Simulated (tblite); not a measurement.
# Run report: C$_{3}$F$_{6}$O, geometry relaxation

- system: C$_{3}$F$_{6}$O (pentafluoropropanoyl fluoride)
- method: GFN2-xTB geometry optimisation, gas phase (tblite 0.8.0)

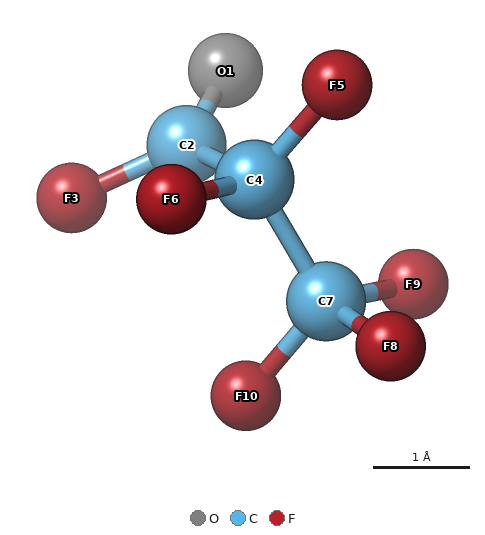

*The starting structure (ball-and-stick view, seen at a tilt; atoms are numbered from 1 in the order of the input).*

Bond lengths as drawn: C–C 1.49 to 1.51 Å, C–F 1.34 to 1.38 Å and C–O 1.24 Å.

The input
```
{"job": {"kind": "relax", "xc": "GFN2-xTB", "basis": "xTB"}, "charge": 0, "multiplicity": 1}
O      2.164600    -0.629700    -0.414000
C      1.332900     0.205600    -0.045100
F      1.638800     1.482100    -0.295000
C      0.047000    -0.076800     0.654600
F      0.070600    -1.249400     1.384800
F     -0.274500     0.895800     1.559300
C     -0.981000    -0.141200    -0.446500
F     -2.220600    -0.363500     0.050700
F     -0.723600    -1.133400    -1.334100
F     -1.045200     1.015100    -1.137200
```

The first line tells a small driver script what to run in tblite; the rest is the geometry in Å.

Machine: 1 CPU thread, shared host.

Command:
```bash
OMP_NUM_THREADS=1 python <driver script> task.json out
```

The program's output
```
step      E/eV     max force
  0   -1056.67334    6.075
  1   -1056.68972    9.556
  2   -1057.01073    1.857
  3   -1057.03960    0.798
  4   -1057.05716    0.550
  5   -1057.06215    0.382
  6   -1057.06563    0.144
  7   -1057.06752    0.197
  8   -1057.07022    0.260
  9   -1057.07183    0.174
 10   -1057.07325    0.092
 11   -1057.07458    0.155
 12   -1057.07606    0.199
 13   -1057.07722    0.145
 14   -1057.07803    0.087
 15   -1057.07874    0.090
 16   -1057.07947    0.135
 17   -1057.08007    0.109
 18   -1057.08043    0.058
 19   -1057.08070    0.059
 20   -1057.08099    0.093
 21   -1057.08131    0.095
 22   -1057.08152    0.049
 23   -1057.08161    0.021
 24   -1057.08165    0.026
 25   -1057.08168    0.028
 26   -1057.08171    0.017
 27   -1057.08173    0.012
 28   -1057.08175    0.020
 29   -1057.08178    0.023
 30   -1057.08179    0.013
 31   -1057.08179    0.005
```

Trajectory as extended XYZ (Å, eV, eV/Å), 21 of the 32 frames kept, from step=0 to step=31
```
10
Properties=species:S:1:pos:R:3:forces:R:3 step=0 energy=-1056.67334
O     2.1646   -0.6297   -0.4140   -3.1940   2.4150   1.3280
C     1.3329    0.2056   -0.0451    5.2290  -2.6230  -1.6390
F     1.6388    1.4821   -0.2950   -0.8440  -0.0950   0.3620
C     0.0470   -0.0768    0.6546   -0.0860  -0.1000   1.8450
F     0.0706   -1.2494    1.3848    0.1170   1.0060  -0.9290
F    -0.2745    0.8958    1.5593    0.0810  -0.4040  -0.5850
C    -0.9810   -0.1412   -0.4465   -2.1660  -0.4170  -1.1340
F    -2.2206   -0.3635    0.0507    0.7620   0.0930  -0.3810
F    -0.7236   -1.1334   -1.3341   -0.0820   0.7760   0.7290
F    -1.0452    1.0151   -1.1372    0.1830  -0.6520   0.4040
10
Properties=species:S:1:pos:R:3:forces:R:3 step=2 energy=-1057.01073
O     2.1501   -0.6327   -0.4102   -0.7980   0.6060   0.3160
C     1.3845    0.2002   -0.0520    1.3800  -1.2410  -0.0740
F     1.6218    1.4824   -0.2880   -0.4030   0.2210   0.1670
C     0.0479   -0.0763    0.6819    0.2690   0.1960  -0.4830
F     0.0732   -1.2322    1.3679    0.1170   0.1040  -0.2310
F    -0.2734    0.8899    1.5494   -0.0870   0.1920   0.0540
C    -1.0177   -0.1477   -0.4632    0.0660   0.0140   0.2840
F    -2.2105   -0.3627    0.0438   -0.4970  -0.1170  -0.0310
F    -0.7251   -1.1200   -1.3216   -0.0350   0.0460   0.0460
F    -1.0420    1.0036   -1.1306   -0.0110  -0.0190  -0.0460
10
Properties=species:S:1:pos:R:3:forces:R:3 step=3 energy=-1057.03960
O     2.1480   -0.6338   -0.4100   -0.1780   0.0600   0.0780
C     1.3946    0.1924   -0.0488    0.6770  -0.4170   0.0620
F     1.6162    1.4856   -0.2857   -0.3300   0.0190   0.1840
C     0.0517   -0.0734    0.6752    0.1520   0.1610  -0.1220
F     0.0748   -1.2308    1.3647    0.1120   0.1470  -0.2550
F    -0.2745    0.8925    1.5501   -0.0050   0.0710  -0.0920
C    -1.0170   -0.1475   -0.4592   -0.1140   0.0290   0.1220
F    -2.2173   -0.3643    0.0433   -0.2400  -0.0700  -0.0710
F    -0.7255   -1.1193   -1.3209   -0.0440   0.0640   0.0930
F    -1.0421    1.0032   -1.1313   -0.0300  -0.0650   0.0010
10
Properties=species:S:1:pos:R:3:forces:R:3 step=5 energy=-1057.06215
O     2.1517   -0.6439   -0.4115    0.3210  -0.1990  -0.0580
C     1.4174    0.1832   -0.0396   -0.2190   0.1770   0.0910
F     1.5988    1.4865   -0.2753   -0.0440  -0.0990   0.1280
C     0.0598   -0.0651    0.6682   -0.0100   0.0140   0.0180
F     0.0812   -1.2237    1.3511    0.0810  -0.0040  -0.0940
F    -0.2744    0.8973    1.5452    0.0690   0.0730  -0.0970
C    -1.0233   -0.1458   -0.4532   -0.0520   0.0420  -0.0110
F    -2.2300   -0.3680    0.0394   -0.0100  -0.0070  -0.0380
F    -0.7280   -1.1159   -1.3155   -0.0400  -0.0110   0.0710
F    -1.0444    1.0001   -1.1313   -0.0960   0.0140  -0.0090
10
Properties=species:S:1:pos:R:3:forces:R:3 step=6 energy=-1057.06563
O     2.1574   -0.6476   -0.4116    0.1130   0.0610   0.0650
C     1.4211    0.1812   -0.0367   -0.1010  -0.0310  -0.0480
F     1.5934    1.4843   -0.2693    0.0390  -0.0530   0.0910
C     0.0616   -0.0628    0.6665   -0.0450  -0.0370   0.0000
F     0.0850   -1.2222    1.3453    0.0490  -0.0480  -0.0230
F    -0.2726    0.9008    1.5417    0.0810   0.0660  -0.0710
C    -1.0259   -0.1443   -0.4519   -0.0280   0.0250  -0.0300
F    -2.2338   -0.3691    0.0375    0.0220   0.0120  -0.0110
F    -0.7298   -1.1155   -1.3122   -0.0300  -0.0310   0.0430
F    -1.0475    0.9999   -1.1317   -0.1010   0.0360  -0.0160
10
Properties=species:S:1:pos:R:3:forces:R:3 step=8 energy=-1057.07022
O     2.1704   -0.6466   -0.4065   -0.1010   0.1940   0.1410
C     1.4202    0.1756   -0.0369    0.1160  -0.1420  -0.1060
F     1.5899    1.4790   -0.2561    0.0780   0.0540   0.0310
C     0.0607   -0.0627    0.6631   -0.0290  -0.0570  -0.0610
F     0.0923   -1.2238    1.3374   -0.0340  -0.0320   0.0440
F    -0.2646    0.9092    1.5328    0.0830  -0.0030  -0.0330
C    -1.0304   -0.1411   -0.4521   -0.0230  -0.0190  -0.0220
F    -2.2376   -0.3697    0.0351   -0.0150   0.0210   0.0410
F    -0.7337   -1.1172   -1.3060   -0.0110  -0.0220  -0.0230
F    -1.0583    1.0019   -1.1333   -0.0630   0.0070  -0.0120
10
Properties=species:S:1:pos:R:3:forces:R:3 step=9 energy=-1057.07183
O     2.1760   -0.6442   -0.4023   -0.0790   0.1150   0.1040
C     1.4192    0.1730   -0.0384    0.1270  -0.0640  -0.0560
F     1.5906    1.4776   -0.2502    0.0660   0.0750   0.0130
C     0.0595   -0.0641    0.6607   -0.0020  -0.0400  -0.0700
F     0.0945   -1.2253    1.3353   -0.0650  -0.0010   0.0430
F    -0.2595    0.9124    1.5284    0.0730  -0.0380  -0.0230
C    -1.0327   -0.1401   -0.4528   -0.0300  -0.0350  -0.0110
F    -2.2391   -0.3693    0.0350   -0.0380   0.0160   0.0530
F    -0.7356   -1.1185   -1.3041   -0.0140  -0.0080  -0.0470
F    -1.0641    1.0030   -1.1342   -0.0380  -0.0200  -0.0070
10
Properties=species:S:1:pos:R:3:forces:R:3 step=11 energy=-1057.07458
O     2.1855   -0.6390   -0.3922    0.0900  -0.1000  -0.0180
C     1.4201    0.1712   -0.0414    0.0080   0.1360   0.0740
F     1.5956    1.4792   -0.2400    0.0260   0.0410   0.0000
C     0.0579   -0.0680    0.6536    0.0400   0.0160  -0.0350
F     0.0938   -1.2273    1.3341   -0.0770   0.0480  -0.0060
F    -0.2470    0.9148    1.5198    0.0290  -0.0530  -0.0050
C    -1.0384   -0.1405   -0.4545   -0.0300  -0.0360   0.0070
F    -2.2433   -0.3680    0.0379   -0.0330  -0.0090   0.0430
F    -0.7398   -1.1209   -1.3040   -0.0480   0.0140  -0.0600
F    -1.0755    1.0030   -1.1360   -0.0040  -0.0560   0.0000
10
Properties=species:S:1:pos:R:3:forces:R:3 step=12 energy=-1057.07606
O     2.1917   -0.6369   -0.3858    0.1400  -0.1300  -0.0550
C     1.4230    0.1721   -0.0419   -0.0390   0.1540   0.0990
F     1.5994    1.4817   -0.2340    0.0150   0.0000  -0.0020
C     0.0581   -0.0700    0.6481    0.0390   0.0410   0.0000
F     0.0910   -1.2270    1.3334   -0.0590   0.0490  -0.0360
F    -0.2387    0.9146    1.5147   -0.0080  -0.0260   0.0100
C    -1.0427   -0.1420   -0.4554   -0.0130  -0.0220   0.0080
F    -2.2469   -0.3674    0.0411   -0.0020  -0.0270   0.0290
F    -0.7437   -1.1218   -1.3058   -0.0750   0.0140  -0.0510
F    -1.0822    1.0013   -1.1370    0.0030  -0.0520  -0.0030
10
Properties=species:S:1:pos:R:3:forces:R:3 step=14 energy=-1057.07803
O     2.2027   -0.6355   -0.3777    0.0520   0.0100  -0.0150
C     1.4303    0.1751   -0.0396    0.0000  -0.0050   0.0300
F     1.6052    1.4853   -0.2261    0.0260  -0.0350  -0.0060
C     0.0602   -0.0706    0.6406    0.0020   0.0340   0.0280
F     0.0844   -1.2244    1.3303   -0.0120  -0.0010  -0.0420
F    -0.2287    0.9139    1.5088   -0.0550   0.0330   0.0270
C    -1.0489   -0.1451   -0.4562    0.0230   0.0100  -0.0090
F    -2.2516   -0.3684    0.0469    0.0550  -0.0390   0.0210
F    -0.7533   -1.1224   -1.3106   -0.0850  -0.0060  -0.0190
F    -1.0914    0.9968   -1.1388   -0.0060  -0.0020  -0.0170
10
Properties=species:S:1:pos:R:3:forces:R:3 step=16 energy=-1057.07947
O     2.2124   -0.6336   -0.3735   -0.0680   0.1020   0.0500
C     1.4365    0.1762   -0.0358    0.0640  -0.1110  -0.0430
F     1.6108    1.4855   -0.2219    0.0300  -0.0060  -0.0030
C     0.0621   -0.0682    0.6376   -0.0160  -0.0070   0.0020
F     0.0788   -1.2226    1.3252    0.0150  -0.0350  -0.0070
F    -0.2271    0.9154    1.5073   -0.0550   0.0260  -0.0030
C    -1.0510   -0.1464   -0.4573    0.0220   0.0230  -0.0230
F    -2.2505   -0.3721    0.0527    0.0540  -0.0140   0.0390
F    -0.7660   -1.1232   -1.3156   -0.0300  -0.0180   0.0090
F    -1.0972    0.9935   -1.1412   -0.0170   0.0400  -0.0200
10
Properties=species:S:1:pos:R:3:forces:R:3 step=17 energy=-1057.08007
O     2.2172   -0.6317   -0.3711   -0.0710   0.0650   0.0510
C     1.4390    0.1759   -0.0343    0.0550  -0.0790  -0.0390
F     1.6145    1.4851   -0.2200    0.0180   0.0100   0.0000
C     0.0625   -0.0672    0.6365   -0.0080  -0.0190  -0.0170
F     0.0765   -1.2226    1.3225    0.0200  -0.0280   0.0020
F    -0.2276    0.9168    1.5065   -0.0460   0.0000  -0.0270
C    -1.0514   -0.1464   -0.4584    0.0110   0.0200  -0.0190
F    -2.2484   -0.3742    0.0564    0.0360   0.0050   0.0460
F    -0.7729   -1.1240   -1.3177    0.0040  -0.0110   0.0150
F    -1.1005    0.9930   -1.1428   -0.0170   0.0380  -0.0140
10
Properties=species:S:1:pos:R:3:forces:R:3 step=19 energy=-1057.08070
O     2.2219   -0.6295   -0.3667    0.0060  -0.0520   0.0100
C     1.4412    0.1750   -0.0336   -0.0140   0.0390   0.0140
F     1.6192    1.4850   -0.2173   -0.0050   0.0090   0.0020
C     0.0626   -0.0673    0.6341    0.0110  -0.0080  -0.0260
F     0.0752   -1.2239    1.3197    0.0160   0.0050  -0.0090
F    -0.2296    0.9178    1.5033   -0.0330  -0.0300  -0.0390
C    -1.0518   -0.1455   -0.4605   -0.0030   0.0030   0.0010
F    -2.2447   -0.3757    0.0626    0.0070   0.0240   0.0370
F    -0.7796   -1.1254   -1.3191    0.0250   0.0080   0.0070
F    -1.1054    0.9940   -1.1451   -0.0100   0.0020   0.0040
10
Properties=species:S:1:pos:R:3:forces:R:3 step=20 energy=-1057.08099
O     2.2235   -0.6293   -0.3639    0.0400  -0.0840  -0.0090
C     1.4424    0.1749   -0.0333   -0.0420   0.0740   0.0340
F     1.6212    1.4853   -0.2159   -0.0090   0.0000   0.0010
C     0.0628   -0.0677    0.6321    0.0140   0.0030  -0.0190
F     0.0753   -1.2244    1.3182    0.0140   0.0170  -0.0200
F    -0.2316    0.9175    1.5005   -0.0260  -0.0280  -0.0300
C    -1.0521   -0.1449   -0.4614   -0.0050  -0.0080   0.0110
F    -2.2429   -0.3756    0.0666   -0.0020   0.0280   0.0240
F    -0.7818   -1.1258   -1.3193    0.0210   0.0150  -0.0040
F    -1.1081    0.9947   -1.1461   -0.0060  -0.0180   0.0120
10
Properties=species:S:1:pos:R:3:forces:R:3 step=22 energy=-1057.08152
O     2.2264   -0.6310   -0.3581    0.0290  -0.0350  -0.0060
C     1.4454    0.1758   -0.0317   -0.0290   0.0350   0.0190
F     1.6247    1.4861   -0.2134    0.0040  -0.0110  -0.0040
C     0.0642   -0.0681    0.6272    0.0010   0.0140   0.0030
F     0.0763   -1.2246    1.3139    0.0160   0.0110  -0.0220
F    -0.2374    0.9157    1.4941   -0.0080   0.0010   0.0040
C    -1.0527   -0.1443   -0.4627   -0.0010  -0.0180   0.0130
F    -2.2392   -0.3742    0.0759   -0.0100   0.0200  -0.0050
F    -0.7855   -1.1258   -1.3204    0.0010   0.0110  -0.0180
F    -1.1134    0.9951   -1.1473   -0.0020  -0.0290   0.0150
10
Properties=species:S:1:pos:R:3:forces:R:3 step=23 energy=-1057.08161
O     2.2268   -0.6318   -0.3572    0.0010   0.0030   0.0080
C     1.4460    0.1761   -0.0311   -0.0050  -0.0010   0.0000
F     1.6252    1.4861   -0.2134    0.0110  -0.0060  -0.0060
C     0.0646   -0.0677    0.6265   -0.0050   0.0080   0.0060
F     0.0768   -1.2243    1.3126    0.0170   0.0000  -0.0120
F    -0.2389    0.9154    1.4933   -0.0040   0.0090   0.0100
C    -1.0527   -0.1446   -0.4625   -0.0010  -0.0120   0.0050
F    -2.2387   -0.3735    0.0774   -0.0090   0.0110  -0.0060
F    -0.7859   -1.1254   -1.3210   -0.0030   0.0040  -0.0140
F    -1.1141    0.9945   -1.1472   -0.0020  -0.0150   0.0090
10
Properties=species:S:1:pos:R:3:forces:R:3 step=25 energy=-1057.08168
O     2.2268   -0.6321   -0.3564   -0.0170   0.0160   0.0160
C     1.4460    0.1764   -0.0307    0.0130  -0.0150  -0.0090
F     1.6259    1.4858   -0.2138    0.0110   0.0030  -0.0060
C     0.0645   -0.0672    0.6266   -0.0040  -0.0020   0.0020
F     0.0780   -1.2242    1.3115    0.0140  -0.0070   0.0020
F    -0.2400    0.9156    1.4935   -0.0010   0.0030   0.0060
C    -1.0527   -0.1454   -0.4622   -0.0040   0.0010  -0.0030
F    -2.2391   -0.3726    0.0776   -0.0070  -0.0030  -0.0040
F    -0.7862   -1.1251   -1.3220   -0.0050  -0.0030  -0.0010
F    -1.1144    0.9935   -1.1466    0.0000   0.0060  -0.0010
10
Properties=species:S:1:pos:R:3:forces:R:3 step=26 energy=-1057.08171
O     2.2268   -0.6321   -0.3557   -0.0110   0.0060   0.0120
C     1.4459    0.1764   -0.0308    0.0090  -0.0050  -0.0050
F     1.6267    1.4857   -0.2140    0.0070   0.0050  -0.0060
C     0.0644   -0.0670    0.6266   -0.0010  -0.0030  -0.0010
F     0.0789   -1.2244    1.3110    0.0110  -0.0040   0.0050
F    -0.2403    0.9157    1.4936    0.0000  -0.0040   0.0020
C    -1.0529   -0.1457   -0.4622   -0.0050   0.0050  -0.0040
F    -2.2394   -0.3723    0.0777   -0.0050  -0.0080  -0.0040
F    -0.7865   -1.1250   -1.3224   -0.0060  -0.0030   0.0050
F    -1.1147    0.9932   -1.1464    0.0020   0.0100  -0.0040
10
Properties=species:S:1:pos:R:3:forces:R:3 step=28 energy=-1057.08175
O     2.2270   -0.6322   -0.3535    0.0100  -0.0170   0.0000
C     1.4461    0.1768   -0.0308   -0.0070   0.0170   0.0070
F     1.6285    1.4859   -0.2144   -0.0010   0.0020  -0.0040
C     0.0641   -0.0669    0.6262    0.0030   0.0000  -0.0050
F     0.0812   -1.2248    1.3102    0.0030   0.0060   0.0020
F    -0.2410    0.9156    1.4935    0.0010  -0.0120  -0.0010
C    -1.0537   -0.1459   -0.4624   -0.0030   0.0070   0.0000
F    -2.2400   -0.3721    0.0780   -0.0020  -0.0090  -0.0060
F    -0.7878   -1.1251   -1.3230   -0.0070   0.0000   0.0090
F    -1.1155    0.9933   -1.1464    0.0030   0.0060  -0.0020
10
Properties=species:S:1:pos:R:3:forces:R:3 step=29 energy=-1057.08178
O     2.2270   -0.6324   -0.3522    0.0140  -0.0180  -0.0030
C     1.4463    0.1771   -0.0307   -0.0110   0.0170   0.0080
F     1.6294    1.4860   -0.2149   -0.0040  -0.0010  -0.0030
C     0.0641   -0.0669    0.6259    0.0030   0.0020  -0.0040
F     0.0825   -1.2249    1.3098   -0.0010   0.0080  -0.0010
F    -0.2414    0.9153    1.4935    0.0010  -0.0110   0.0000
C    -1.0541   -0.1458   -0.4625    0.0000   0.0040   0.0020
F    -2.2405   -0.3723    0.0779    0.0000  -0.0050  -0.0060
F    -0.7886   -1.1251   -1.3230   -0.0050   0.0010   0.0060
F    -1.1158    0.9936   -1.1465    0.0020   0.0010   0.0010
10
Properties=species:S:1:pos:R:3:forces:R:3 step=31 energy=-1057.08179
O     2.2270   -0.6329   -0.3513    0.0040   0.0000   0.0020
C     1.4465    0.1775   -0.0306   -0.0020   0.0000  -0.0010
F     1.6299    1.4862   -0.2156   -0.0030  -0.0020  -0.0030
C     0.0642   -0.0667    0.6257    0.0000   0.0010  -0.0010
F     0.0835   -1.2246    1.3096   -0.0020   0.0020  -0.0020
F    -0.2418    0.9145    1.4939    0.0000  -0.0020   0.0020
C    -1.0544   -0.1456   -0.4624    0.0020   0.0000   0.0010
F    -2.2409   -0.3726    0.0774    0.0010   0.0020  -0.0010
F    -0.7894   -1.1251   -1.3228    0.0000   0.0000   0.0010
F    -1.1156    0.9939   -1.1464   -0.0010  -0.0010   0.0020
```

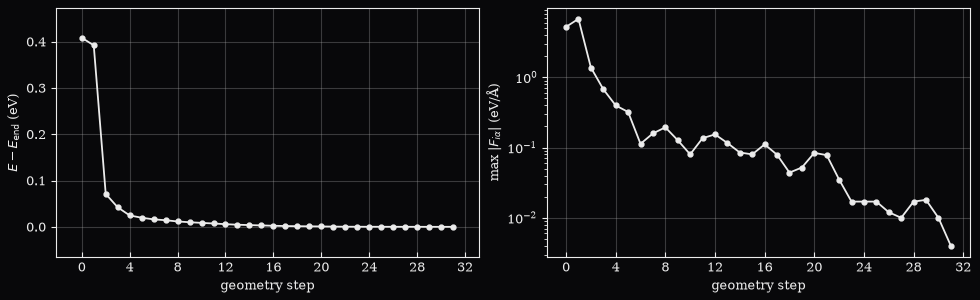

*Progress of the relaxation, step by step (steps are counted from 0).*

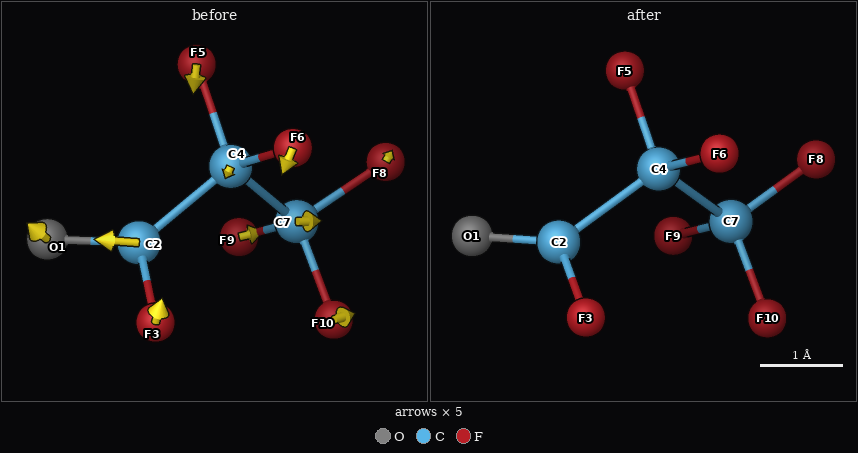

*Before (left) and after (right) the relaxation, at one scale (ball-and-stick view, seen at a tilt). The yellow arrows give the displacements, magnified 5 times.*

After 31 geometry steps the energy has fallen by 0.408 eV. The largest force component goes from 5.2 to 0.004 eV/Å. The largest move after the best rigid fit is that of C2, 0.12 Å. By element the largest moves are C 0.12 Å, O 0.09 Å, F 0.08 Å. Among the contacts that change: O1–C2 1.235 → 1.170 Å, C2–C4 1.491 → 1.550 Å, C4–C7 1.508 → 1.563 Å, C4–F5 1.382 → 1.345 Å. Among the angles that change: F3–C2–C4 117.8° → 109.6°, O1–C2–F3 115.9° → 123.3°, C2–C4–C7 104.7° → 110.6°. (Atoms are counted from 1 in the order of the input.)

Key numbers

| quantity | value |
| --- | --- |
| outcome | converged |
| total energy | −1057.0818 eV |
| peak memory | 0.18 GiB |
